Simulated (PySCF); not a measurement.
## NMR shielding calculation, with input and output: C6H12S

System: C6H12S.
Method: GIAO PBE0/pcSseg-1 NMR shielding, non-relativistic, gas phase (PySCF 2.14.0).

The geometry comes from this level: GFN2-xTB, coordinate held. Figures and captions count atoms from 1; the log counts them from 0 in places.

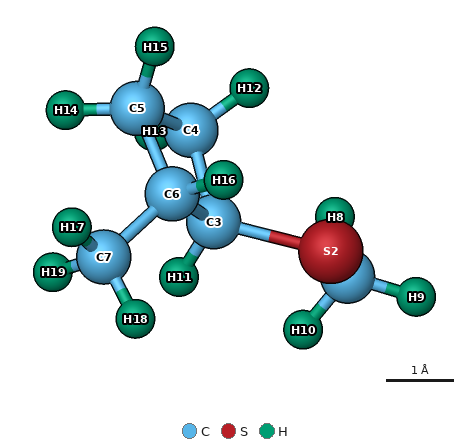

**Figure 1.** The structure as given in the input (ball-and-stick view, seen at a tilt; atoms are numbered from 1 in the order of the input).

### Input
```
{"job": {"kind": "nmr", "xc": "PBE0", "basis": "pcSseg-1", "every": 1, "pop": false}, "charge": 0, "multiplicity": 1}
C      2.828851    -0.614798    -1.088843
S      1.365227    -1.495938    -0.476477
C      0.231795    -0.077669    -0.358845
C      0.447591     0.884316     0.818237
C     -1.028470     0.715956     1.209143
C     -1.175630    -0.408484     0.164797
C     -2.306325    -0.276794    -0.836842
H      3.143031     0.120664    -0.353770
H      3.608529    -1.354787    -1.232407
H      2.590909    -0.134940    -2.034440
H      0.226750     0.409805    -1.335002
H      1.133523     0.485745     1.563704
H      0.757687     1.892445     0.548478
H     -1.635819     1.587586     0.971983
H     -1.209369     0.425771     2.241250
H     -1.202764    -1.397232     0.626283
H     -3.267060    -0.393592    -0.339848
H     -2.217449    -1.041584    -1.605549
H     -2.279962     0.700986    -1.314335
```

The first line tells a small driver script what to run in PySCF; the rest is the geometry in Å.

Launch command:
```bash
OMP_NUM_THREADS=1 python <driver script> task.json out
```

### Log
```
coarse grid: 15584 points
cycle   1  E = -633.4641545218  dE =  6.925e-01  |g| = 3.764e-01  |ddm| = 3.845e+00
cycle   2  E = -633.4638929123  dE =  2.616e-04  |g| = 3.973e-01  |ddm| = 7.651e-01
cycle   3  E = -633.5047055133  dE = -4.081e-02  |g| = 4.525e-02  |ddm| = 3.898e-01
cycle   4  E = -633.5050893004  dE = -3.838e-04  |g| = 2.419e-02  |ddm| = 8.275e-02
cycle   5  E = -633.5052268701  dE = -1.376e-04  |g| = 5.129e-03  |ddm| = 2.946e-02
cycle   6  E = -633.5052324904  dE = -5.620e-06  |g| = 2.056e-03  |ddm| = 6.966e-03
final grid: 143464 points
cycle   7  E = -633.5516466104  dE = -4.226e-05  |g| = 1.068e-02  |ddm| = 4.119e-02
cycle   8  E = -633.5516301479  dE =  1.646e-05  |g| = 1.341e-02  |ddm| = 2.118e-02
cycle   9  E = -633.5516751732  dE = -4.503e-05  |g| = 7.202e-04  |ddm| = 1.268e-02
cycle  10  E = -633.5516752906  dE = -1.175e-07  |g| = 2.521e-04  |ddm| = 1.104e-03
cycle  11  E = -633.5516753052  dE = -1.452e-08  |g| = 6.635e-05  |ddm| = 2.700e-04
cycle  12  E = -633.5516753062  dE = -1.052e-09  |g| = 1.990e-05  |ddm| = 9.726e-05
cycle  13  E = -633.5516753063  dE = -9.481e-11  |g| = 4.053e-06  |ddm| = 2.266e-05
```

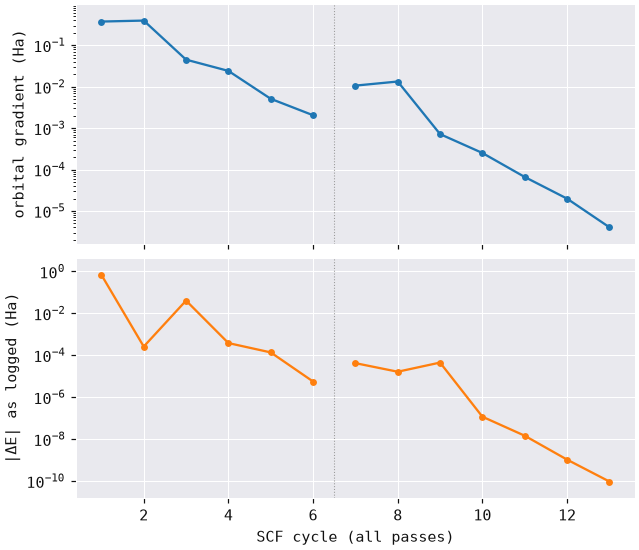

**Figure 2.** Convergence of the self-consistent field: orbital gradient and size of the energy change against the SCF cycle. The dotted line marks the change from a coarse to the final integration grid. The first 6 cycles use a coarse grid, the final grid takes over at cycle 7, and the field converges after 13 cycles in all.

```
converged SCF energy = -633.5516753063

GIAO shielding tensors (ppm)
atom      isotropic    diamagn.    paramagn.     s11        s22        s33       span
  0 C      167.260     251.088     -83.827    149.223    165.319    187.238     38.015
  1 S      498.460    1057.885    -559.425    353.480    412.013    729.887    376.408
  2 C      134.821     251.023    -116.202    111.755    136.606    156.101     44.346
  3 C      157.677     250.269     -92.591    128.795    160.411    183.827     55.032
  4 C      161.756     250.568     -88.811    145.567    157.155    182.547     36.981
  5 C      150.825     248.468     -97.643    139.521    143.055    169.901     30.380
  6 C      162.665     245.735     -83.069    149.435    153.314    185.247     35.812
  7 H       29.556      30.805      -1.249     24.055     28.560     36.053     11.998
  8 H       29.891      28.634       1.257     24.841     26.519     38.313     13.473
  9 H       29.869      30.414      -0.545     24.734     27.748     37.125     12.391
 10 H       29.136      34.268      -5.132     25.617     29.661     32.130      6.513
 11 H       29.826      31.807      -1.981     26.192     29.346     33.938      7.745
 12 H       29.278      31.659      -2.380     25.439     27.414     34.983      9.544
 13 H       30.226      31.513      -1.287     27.047     28.326     35.305      8.258
 14 H       29.423      30.644      -1.221     25.693     26.752     35.825     10.132
 15 H       29.574      32.347      -2.773     26.554     29.691     32.478      5.924
 16 H       30.510      28.386       2.124     26.121     27.572     37.836     11.715
 17 H       30.309      29.269       1.040     25.651     28.559     36.718     11.067
 18 H       30.765      30.302       0.463     27.077     29.634     35.585      8.508
```

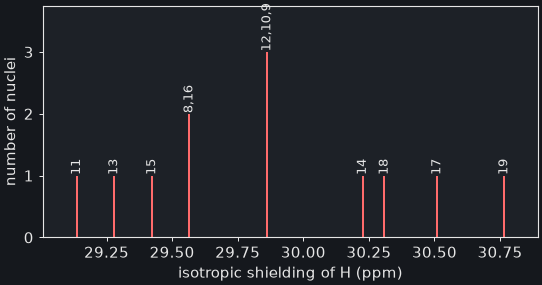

**Figure 3.** Isotropic shieldings of the hydrogen nuclei in this fixed geometry, labelled by atom number; shielding grows to the right, so chemical shift grows to the left. The least shielded is H11 (29.1 ppm), the most shielded H19 (30.8 ppm).

### Key numbers

```tsv
quantity	value
outcome	converged
total energy	−633.551675 hartree
HOMO	−6.15 eV
LUMO	0.86 eV
dipole moment	1.60 D
isotropic shielding, C	134.8 to 167.3 ppm
isotropic shielding, S	498.5 ppm
isotropic shielding, H	29.1 to 30.8 ppm
hardware	1 CPU thread, shared host
wall time	21 s
peak memory	0.87 GiB
```

Hardware used: one thread of AMD EPYC 7R43. The machine was shared with other jobs.
